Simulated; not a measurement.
Geometry relaxation, with input and output: ZnHCl$_{2}$O

The run: geometry relaxation of ZnHCl$_{2}$O, multiplicity 2. Method and program: UHF/def2-SVP.

The input holds or restrains some coordinates. It belongs to a series of runs on one base structure; here: pulled along the bonds that form and break, towards end A. Figures and captions count atoms from 1; the log counts them from 0 in places.

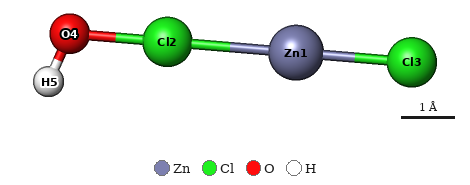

Figure 1. The input geometry (ball-and-stick view, seen on its broad side; atoms are numbered from 1 in the order of the input). Sticks mark near contacts. Bond lengths as drawn: Cl–O 1.89 Å, Cl–Zn 2.24 to 2.49 Å and H–O 1.01 Å.

**Results in brief**

- outcome: converged under the restraints of the input
- total energy: −75422.1002 eV
- mean-field energy: −75422.1002 eV
- ⟨S²⟩: 0.755
- largest force (length of the vector) at the end, held atoms and coordinates included: 1.374 eV/Å
- hardware: 2 threads of Arm Neoverse N1, 24 GiB of memory available, shared host
- wall time: 26 s (CPU time 50 s)
- peak memory: 0.26 GiB

**Input file**
```yaml
crystal:
  periodic: [false, false, false]
  atoms:
    - { symbol: Zn, position_ang: [0.0, 0.0, 0.0] }
    - { symbol: Cl, position_ang: [0.0, 0.0, 2.49] }
    - { symbol: Cl, position_ang: [0.0, 0.0, -2.24] }
    - { symbol: O, position_ang: [0.0, 0.0, 4.38] }
    - { symbol: H, position_ang: [-0.5144, -0.8011, 4.7171] }
magnetization:
  spin_polarized: true
  initial_magnetization: 1
basis:
  gaussian: { orbitals: def2-SVP }
hamiltonian:
  xc: hf
relax:
  f_tol: 0.15
  max_steps: 25
  restrain:
    - { distance: [1, 3], at: 2.79, k: 30.0 }
    - { distance: [0, 1], at: 2.24, k: 30.0 }
output:
  orbitals: {}
```

Run as:
```bash
dft run input.yaml --threads 2 --pin off --max-ram 3072MiB --backend cpu --events-out ev --progress --plain --runs-dir out
```

**Output**
```
The last accepted step is kept in [file] (removed where the run ends without a failure and the disk answers)
Engine: dft, aarch64-unknown-linux-gnu
Functional definition: HF
  exchange = exact_x
  correlation = 0
850 factors; integrals over basis functions are off by at most 3.6e-4 eV
mean field evaluation 1: about -75415.9023 eV, gradient 2.4e1 eV
mean field evaluation 2: about -75415.9095 eV, gradient 2.4e1 eV
mean field evaluation 4: about -75419.1113 eV, gradient 3.5e0 eV
mean field evaluation 8: about -75419.5098 eV, gradient 3.1e-1 eV
mean field evaluation 16: about -75416.2435 eV, gradient 2.0e1 eV
mean field evaluation 32: about -75418.6332 eV, gradient 6.5e0 eV
mean field -75419.51316588 eV, -2771.6159876641 hartree, gradient 1.7e-5 eV, S^2 0.856276; 0 other end points of the search recorded, 0 dependent functions left out
the calculation of the forces begins
reference -75419.51316588 eV, -2771.6159876641 hartree; 37, 36 occupied and 49, 50 virtual orbitals, 850 factors
relax step   1: F+E_penalty+E_count = -75419.51316588 eV  Δ(F+E_penalty+E_count) = +0.000e0 eV  max|allowed force component| = 5.882e0 eV/Å  E_restraint = 13.08750000 eV  max|allowed force component, restraints' pulls added| = 4.038e1 eV/Å  Δτ_max = 0.0000 Å  (90 SCF iters, accepted)
  distance Cl 1 - O 3 = 1.8900 Å
  distance Zn 0 - Cl 1 = 2.4900 Å
these checks for a lower state are left out or cut short: starts, cluster_reference, orbital_swaps, neighbouring_geometries, increment
850 factors; integrals over basis functions are off by at most 2.9e-4 eV
mean field evaluation 64: about -75421.3254 eV, gradient 3.6e-4 eV
mean field -75421.32536479 eV, -2771.6825847457 hartree, gradient 2.5e-5 eV, S^2 0.760049; 0 other end points of the search recorded, 0 dependent functions left out
the calculation of the forces begins
reference -75421.32536479 eV, -2771.6825847457 hartree; 37, 36 occupied and 49, 50 virtual orbitals, 850 factors
relax step   2: F+E_penalty+E_count = -75421.32536479 eV  Δ(F+E_penalty+E_count) = -1.812e0 eV  max|allowed force component| = 3.926e0 eV/Å  E_restraint = 4.34684715 eV  max|allowed force component, restraints' pulls added| = 2.128e1 eV/Å  Δτ_max = 0.1986 Å  (45 SCF iters, accepted)
  distance Cl 1 - O 3 = 2.2533 Å
  distance Zn 0 - Cl 1 = 2.2817 Å
these checks for a lower state are left out or cut short: starts, cluster_reference, orbital_swaps, neighbouring_geometries, increment
851 factors; integrals over basis functions are off by at most 4.0e-4 eV
mean field -75422.02541816 eV, -2771.7083112324 hartree, gradient 9.7e-6 eV, S^2 0.755270; 0 other end points of the search recorded, 0 dependent functions left out
the calculation of the forces begins
reference -75422.02541816 eV, -2771.7083112324 hartree; 37, 36 occupied and 49, 50 virtual orbitals, 851 factors
relax step   3: F+E_penalty+E_count = -75422.02541816 eV  Δ(F+E_penalty+E_count) = -7.001e-1 eV  max|allowed force component| = 9.274e-1 eV/Å  E_restraint = 0.53456210 eV  max|allowed force component, restraints' pulls added| = 5.680e0 eV/Å  Δτ_max = 0.1949 Å  (46 SCF iters, accepted)
  distance Cl 1 - O 3 = 2.6237 Å
  distance Zn 0 - Cl 1 = 2.1506 Å
these checks for a lower state are left out or cut short: starts, cluster_reference, orbital_swaps, neighbouring_geometries, increment
851 factors; integrals over basis functions are off by at most 3.9e-4 eV
mean field -75422.03926605 eV, -2771.7088201328 hartree, gradient 6.2e-6 eV, S^2 0.755503; 0 other end points of the search recorded, 0 dependent functions left out
the calculation of the forces begins
reference -75422.03926605 eV, -2771.7088201328 hartree; 37, 36 occupied and 49, 50 virtual orbitals, 851 factors
relax step   4: F+E_penalty+E_count = -75422.03926605 eV  Δ(F+E_penalty+E_count) = -1.385e-2 eV  max|allowed force component| = 1.888e0 eV/Å  E_restraint = 0.01811618 eV  max|allowed force component, restraints' pulls added| = 1.888e0 eV/Å  Δτ_max = 0.1768 Å  (49 SCF iters, accepted)
  distance Cl 1 - O 3 = 2.7955 Å
  distance Zn 0 - Cl 1 = 2.2057 Å
these checks for a lower state are left out or cut short: starts, cluster_reference, orbital_swaps, neighbouring_geometries, increment
851 factors; integrals over basis functions are off by at most 3.9e-4 eV
mean field evaluation 96: about -75422.1002 eV, gradient 1.4e-5 eV
mean field -75422.10024003 eV, -2771.7110608856 hartree, gradient 7.5e-6 eV, S^2 0.754772; 0 other end points of the search recorded, 0 dependent functions left out
the calculation of the forces begins
reference -75422.10024003 eV, -2771.7110608856 hartree; 37, 36 occupied and 49, 50 virtual orbitals, 851 factors
relax step   5: F+E_penalty+E_count = -75422.10024003 eV  Δ(F+E_penalty+E_count) = -6.097e-2 eV  max|allowed force component| = 1.374e0 eV/Å  E_restraint = 0.01883733 eV  max|allowed force component, restraints' pulls added| = 1.469e-1 eV/Å  Δτ_max = 0.0354 Å  (42 SCF iters, accepted)
  distance Cl 1 - O 3 = 2.8028 Å
  distance Zn 0 - Cl 1 = 2.2070 Å
851 factors; integrals over basis functions are off by at most 3.9e-4 eV
mean field evaluation 128: about -75422.0597 eV, gradient 9.2e-2 eV
mean field evaluation 160: about -75415.6371 eV, gradient 7.2e0 eV
mean field evaluation 192: about -75414.2957 eV, gradient 2.8e1 eV
```

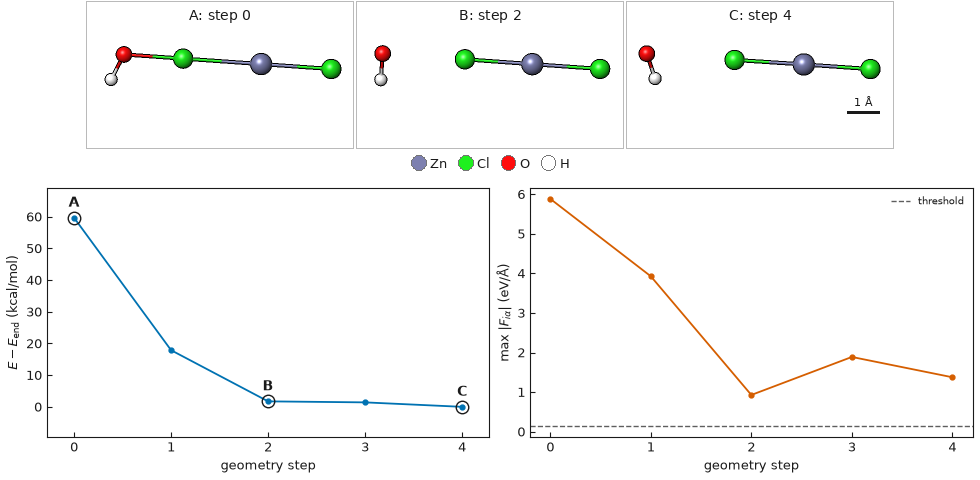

Figure 2. Frames of the restrained relaxation (ball-and-stick view, seen at a tilt) above the curves, on which the letters mark them (the first geometry is step 0 here and step 1 in the log).

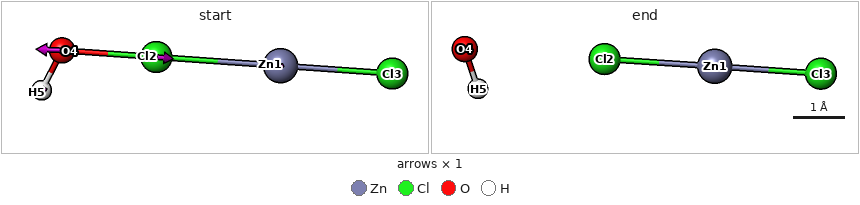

Figure 3. Before (left) and after (right) the restrained relaxation, at one scale (ball-and-stick view, seen at a tilt). The pink arrows give the displacements, at true length. Over 4 geometry steps the energy falls by 59.7 kcal/mol. Largest force component: 5.9 eV/Å at the start, 1.4 eV/Å at the end. The atom that moves furthest after the best rigid fit is O4 (0.55 Å). By element the largest moves are O 0.55 Å, Cl 0.37 Å, H 0.13 Å, Zn 0.08 Å. Among the contacts that change: Cl2–O4 1.890 → 2.803 Å, Zn1–Cl2 2.490 → 2.207 Å, Zn1–Cl3 2.240 → 2.128 Å, O4–H5 1.010 → 0.951 Å. Bonds break: Cl2–O4 (1.89 → 2.80 Å). (Atoms are counted from 1 in the order of the input.)

```
mean field -75422.10024003 eV, -2771.7110608856 hartree, gradient 7.5e-6 eV, S^2 0.754772; 6 other end points of the search recorded, 0 dependent functions left out
the calculation of the forces begins
reference -75422.10024003 eV, -2771.7110608856 hartree; 37, 36 occupied and 49, 50 virtual orbitals, 851 factors
Total energy: -75422.10024003 eV, -2771.7110608856 hartree
Atom 0 at    -0.003796    -0.005911    -0.084288 Å, force    -0.001055    -0.001644     0.976846 eV/Å
Atom 1 at    -0.010056    -0.015661     2.122650 Å, force     0.002578     0.004014    -1.374410 eV/Å
Atom 2 at    -0.003478    -0.005417    -2.212189 Å, force    -0.001193    -0.001858     0.000328 eV/Å
Atom 3 at    -0.007507    -0.011691     4.925479 Å, force     0.093969     0.146342     0.460648 eV/Å
Atom 4 at    -0.489563    -0.762419     4.595448 Å, force    -0.094298    -0.146855    -0.063411 eV/Å
Dipole moment:    -0.179227    -0.279119    -0.253220 e Å
```

**Trajectory as extended XYZ (Å, eV, eV/Å), 5 frames, from step=1 to step=5**
```
5
Properties=species:S:1:pos:R:3:forces:R:3 step=1 energy=-75419.51317
Zn    0.0000    0.0000    0.0000   -0.0285  -0.0444   0.3931
Cl    0.0000    0.0000    2.4900   -0.0533  -0.0830  -5.8816
Cl    0.0000    0.0000   -2.2400    0.0001   0.0001   1.2107
O     0.0000    0.0000    4.3800   -1.2015  -1.8711   5.5568
H    -0.5144   -0.8011    4.7171    1.2832   1.9984  -1.2790
5
Properties=species:S:1:pos:R:3:forces:R:3 step=2 energy=-75421.32536
Zn   -0.0005   -0.0008    0.0097   -0.0080  -0.0125   0.3888
Cl    0.0020    0.0032    2.2914   -0.0027  -0.0043  -3.9255
Cl    0.0000    0.0000   -2.2202   -0.0021  -0.0033   1.2972
O     0.0004    0.0006    4.5447   -0.4636  -0.7220   2.5270
H    -0.5163   -0.8041    4.7214    0.4765   0.7421  -0.2875
5
Properties=species:S:1:pos:R:3:forces:R:3 step=3 energy=-75422.02542
Zn   -0.0001   -0.0002   -0.0347    0.0046   0.0072  -0.2547
Cl    0.0025    0.0039    2.1159   -0.0102  -0.0159  -0.9274
Cl    0.0000   -0.0001   -2.2011   -0.0033  -0.0051   0.5367
O     0.0024    0.0038    4.7396   -0.2973  -0.4629   0.6927
H    -0.5192   -0.8085    4.7274    0.3062   0.4768  -0.0473
5
Properties=species:S:1:pos:R:3:forces:R:3 step=4 energy=-75422.03927
Zn   -0.0035   -0.0055   -0.0848    0.0020   0.0031   0.9826
Cl   -0.0074   -0.0115    2.1209   -0.0012  -0.0018  -1.3738
Cl   -0.0032   -0.0049   -2.2119   -0.0020  -0.0031  -0.0159
O     0.0074    0.0115    4.9162   -1.2109  -1.8858  -0.3260
H    -0.5077   -0.7907    4.6066    1.2120   1.8876   0.7330
5
Properties=species:S:1:pos:R:3:forces:R:3 step=5 energy=-75422.10024
Zn   -0.0038   -0.0059   -0.0843   -0.0011  -0.0016   0.9768
Cl   -0.0101   -0.0157    2.1227    0.0026   0.0040  -1.3744
Cl   -0.0035   -0.0054   -2.2122   -0.0012  -0.0019   0.0003
O    -0.0075   -0.0117    4.9255    0.0940   0.1463   0.4606
H    -0.4896   -0.7624    4.5954   -0.0943  -0.1469  -0.0634
```

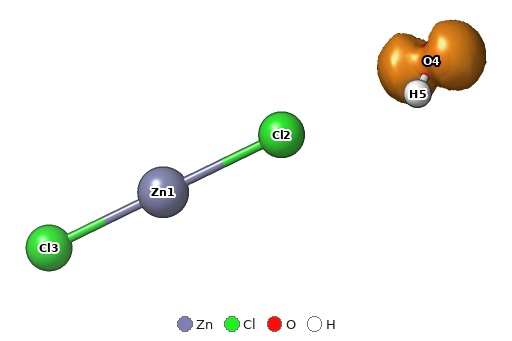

Figure 4. Isosurfaces of the spin density (α minus β) at +0.15 (orange) and −0.15 e/Å³ (purple), seen at an oblique angle. The unpaired spin (1 electron) lies mostly on O4 (about 1.0), in electrons by Hirshfeld's partition. Only one sign reaches the isovalue.

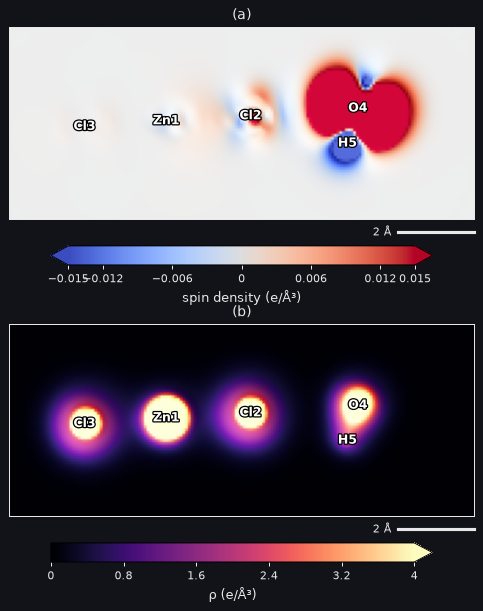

Figure 5. (a) spin density (α minus β); (b) total electron density on the molecular plane. Atoms in the plane: Zn, Cl, O and H. Cl2···O4 (2.80 Å): ρ at the midpoint is about 0.11 e/Å³, with its minimum of 0.1 e/Å³ about 1.5 Å from Cl (a non-bonded, intermolecular contact). Zn–Cl (2.13 Å): ρ at the midpoint is about 0.65 e/Å³. O–H (0.95 Å): ρ is about 3.9 e/Å³ halfway, with its minimum of 2.5 e/Å³ about 0.8 Å from O. Zn–Cl (2.21 Å): ρ at the midpoint is about 0.57 e/Å³. The unpaired spin (1 electron) lies mostly on O4 (about 1.0), in electrons by Hirshfeld's partition.
